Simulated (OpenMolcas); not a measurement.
## Single-point calculation, with input and output: MoSF₅ (charge −2) (part 1 of 2)

- system: MoSF₅, charge −2, multiplicity 2
- method: NEVPT2/ANO-R1, sfX2C (OpenMolcas 26.06)

The geometry comes from this level: GFN2-xTB.

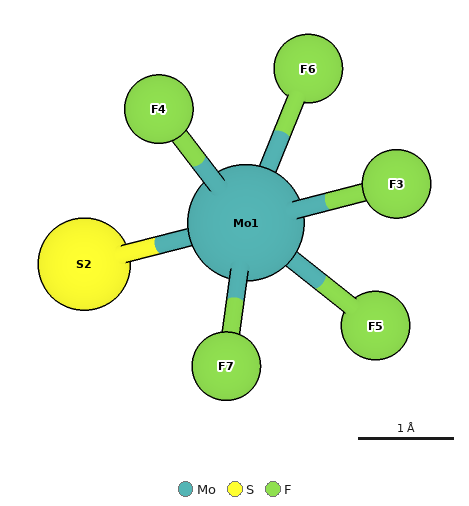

*The input geometry (ball-and-stick view, seen at a tilt; atoms are numbered from 1 in the order of the input). Sticks mark near contacts.*

Bond lengths as drawn: F–Mo 2.00 to 2.02 Å and Mo–S 2.15 Å.

## Summary

| quantity | value |
| --- | --- |
| outcome | converged |
| total energy | −4944.205989 hartree |
| basis functions | 128 |
| hardware | 1 thread of Arm Neoverse V1, 24 GiB of memory available, shared host |
| wall time | 34 s |
| peak memory | 0.28 GiB |

## Input file
```
>>> EXPORT MOLCAS_PRINT=2
&GATEWAY
Coord
7
angstrom
Mo      -0.003220       0.000810       0.143480
S       -0.011690      -0.013350       2.296380
F        0.015710       0.009080      -1.871500
F        1.977780       0.006100      -0.125550
F       -1.975680      -0.005560      -0.159260
F       -0.006560       1.979210      -0.134100
F        0.003660      -1.976300      -0.149450
Basis=ANO-R1
Group=NoSym
RICD
&SEWARD
&RASSCF
FileOrb=$CurrDir/step2.RasOrb
Spin=2
Nactel=1 0 0
Inactive=52
Ras2=5
OrbListing=Nothing
&CASPT2
SC-NEVPT2
```

Command:
```bash
export MOLCAS_MEM=1860
pymolcas step8.inp > step8.log
```

## Log
```
--- Start Module: gateway ---

                                              &GATEWAY

                       available to each process: 1.9 GB of memory, 1 thread

++    Symmetry information:
      ---------------------

                    Character Table for C1

                             E
                    a        1  x, y, xy, Rz, z, xz, Ry, yz, Rx, I
--

++    Basis set information:
      ----------------------

      Basis set label: MO.ANO-R...6S4P3D1F.

      Electronic valence basis set:
      ------------------
      Associated Effective Charge  42.000000 au
      Associated Actual Charge     42.000000 au
      Nuclear Model: Finite nucleus - Gaussian distribution
        Gaussian exponent, Xi/bohr**(-2):  2.14585E+08

      Shell  nPrim  nBasis  Cartesian Spherical Contaminant
         s      23       6        X
         p      16       4        X
         d      12       3                 X
         f       6       1                 X

      Basis set label: S.ANO-R...4S3P1D.

      Electronic valence basis set:
      ------------------
      Associated Effective Charge  16.000000 au
      Associated Actual Charge     16.000000 au
      Nuclear Model: Finite nucleus - Gaussian distribution
        Gaussian exponent, Xi/bohr**(-2):  4.04080E+08

      Shell  nPrim  nBasis  Cartesian Spherical Contaminant
         s      17       4        X
         p      11       3        X
         d       7       1                 X

      Basis set label: F.ANO-R...3S2P1D.

      Electronic valence basis set:
      ------------------
      Associated Effective Charge   9.000000 au
      Associated Actual Charge      9.000000 au
      Nuclear Model: Finite nucleus - Gaussian distribution
        Gaussian exponent, Xi/bohr**(-2):  5.35469E+08

      Shell  nPrim  nBasis  Cartesian Spherical Contaminant
         s      13       3        X
         p       8       2        X
         d       4       1                 X
--

++    Molecular structure info:
      -------------------------

                    ************************************************
                    **** Cartesian Coordinates / bohr, angstrom ****
                    ************************************************

     Center  Label                x              y              z                     x              y              z
        1      MO1             -0.006085       0.001531       0.271138             -0.003220       0.000810       0.143480
        2      S2              -0.022091      -0.025228       4.339529             -0.011690      -0.013350       2.296380
        3      F3               0.029688       0.017159      -3.536622              0.015710       0.009080      -1.871500
        4      F4               3.737463       0.011527      -0.237255              1.977780       0.006100      -0.125550
        5      F5              -3.733494      -0.010507      -0.300958             -1.975680      -0.005560      -0.159260
        6      F6              -0.012397       3.740165      -0.253412             -0.006560       1.979210      -0.134100
        7      F7               0.006916      -3.734666      -0.282420              0.003660      -1.976300      -0.149450

                    ***************************************
                    *    InterNuclear Distances / bohr    *
                    ***************************************

               1 MO1           2 S2            3 F3            4 F4            5 F5            6 F6
    1 MO1      0.000000
    2 S2       4.068511        0.000000
    3 F3       3.807960        7.876436        0.000000
    4 F4       3.777924        5.923052        4.963210        0.000000
    5 F5       3.771076        5.942125        4.963046        7.471261        0.000000
    6 F6       3.775259        5.939140        4.964072        5.288142        5.283594        0.000000
    7 F7       3.777004        5.926481        4.966542        5.287057        5.278293        7.474912

               7 F7
    7 F7       0.000000

                    *******************************************
                    *    InterNuclear Distances / angstrom    *
                    *******************************************

               1 MO1           2 S2            3 F3            4 F4            5 F5            6 F6
    1 MO1      0.000000
    2 S2       2.152963        0.000000
    3 F3       2.015086        4.168030        0.000000
    4 F4       1.999191        3.134344        2.626418        0.000000
    5 F5       1.995568        3.144437        2.626331        3.953621        0.000000
    6 F6       1.997781        3.142858        2.626874        2.798364        2.795958        0.000000
    7 F7       1.998704        3.136159        2.628181        2.797790        2.793152        3.955553

               7 F7
    7 F7       0.000000
--

            Nuclear Potential Energy            928.56375125 au

--- Stop Module: gateway /rc=_RC_ALL_IS_WELL_ ---
--- Module gateway spent 5 seconds ---

--- Start Module: seward ---

                                              &SEWARD

                       available to each process: 1.9 GB of memory, 1 thread

               SEWARD will generate:
                  Multipole Moment integrals up to order  2
                  Kinetic Energy integrals
                  Nuclear Attraction integrals (finite nuclei - Gaussian type)
                  One-Electron Hamiltonian integrals
                  Velocity integrals
                  Relativistic X2C integrals
                  Orbital angular momentum around ( -0.0034  -0.0009   0.3455 )
                  Velocity quadrupole around ( -0.0034  -0.0009   0.3455 )
                  Atomic mean-field integrals
                  RI decomposed two-electron repulsion integrals stored Cholesky style
                   - acCD auxiliary basis
                   - CD Threshold:   1.00E-04

                   Integrals are discarded if absolute value <: 1.00E-14
                   Integral cutoff threshold is set to       <: 1.00E-16

            Nuclear Potential Energy            928.56375125 au

      Basis set specifications :
      Symmetry species         a
      Basis functions          128

--- Stop Module: seward /rc=_RC_ALL_IS_WELL_ ---
--- Module seward spent 9 seconds ---

--- Start Module: rasscf ---

                                              &RASSCF

                       available to each process: 1.9 GB of memory, 1 thread

      Header of the ONEINT file:
      --------------------------

      OrdInt status: non-squared

      Cartesian coordinates in angstrom:
      -----------------------------------------------------
      No.  Label        X            Y            Z
      -----------------------------------------------------
       1   MO1       -0.00322000   0.00081000   0.14348000
       2   S2        -0.01169000  -0.01335000   2.29638000
       3   F3         0.01571000   0.00908000  -1.87150000
       4   F4         1.97778000   0.00610000  -0.12555000
       5   F5        -1.97568000  -0.00556000  -0.15926000
       6   F6        -0.00656000   1.97921000  -0.13410000
       7   F7         0.00366000  -1.97630000  -0.14945000
      -----------------------------------------------------
      Nuclear repulsion energy =  928.56375125

++    Wave function specifications:
      -----------------------------

      Number of closed shell electrons         104
      Number of electrons in active shells       1
      Max number of holes in RAS1 space          0
      Max nr of electrons in RAS3 space          0
      Number of inactive orbitals               52
      Number of active orbitals                  5
      Number of secondary orbitals              71
      Spin quantum number                      0.5
      State symmetry                             1
--

++    Orbital specifications:
      -----------------------

      Symmetry species                           1
                                                 a
      Frozen orbitals                            0
      Inactive orbitals                         52
      Active orbitals                            5
      RAS1 orbitals                              0
      RAS2 orbitals                              5
      RAS3 orbitals                              0
      Secondary orbitals                        71
      Deleted orbitals                           0
      Number of basis functions                128
--

++    CI expansion specifications:
      ----------------------------

      Number of CSFs                             5
      Number of determinants                     5
      Number of root(s) required                 1
      Root chosen for geometry opt.              1
      CI root used                               1

      highest root included in the CI            1
      max. size of the explicit Hamiltonian      5
--

++    Optimization specifications:
      ----------------------------

      RASSCF algorithm: LK RI/DF
      Maximum number of macro iterations       200
      Maximum number of SX iterations          100
      Threshold for RASSCF energy            1.000E-08
      Threshold for max MO rotation          1.000E-01
      Threshold for max BLB element          1.000E-04
      Level shift parameter                  5.000E-01
      Make Quasi-Newton update
--

      The MO-coefficients are taken from the file:
      step2.RasOrb
      Title: RASSCF average (pseudo-natural) orbitals

      Total molecular charge   -2.00

      ************************************************************************************************************************
      *                                            Wave function control section                                             *
      ************************************************************************************************************************

                                         RASSCF iterations: Energy and convergence statistics
                                         ----------------------------------------------------
```
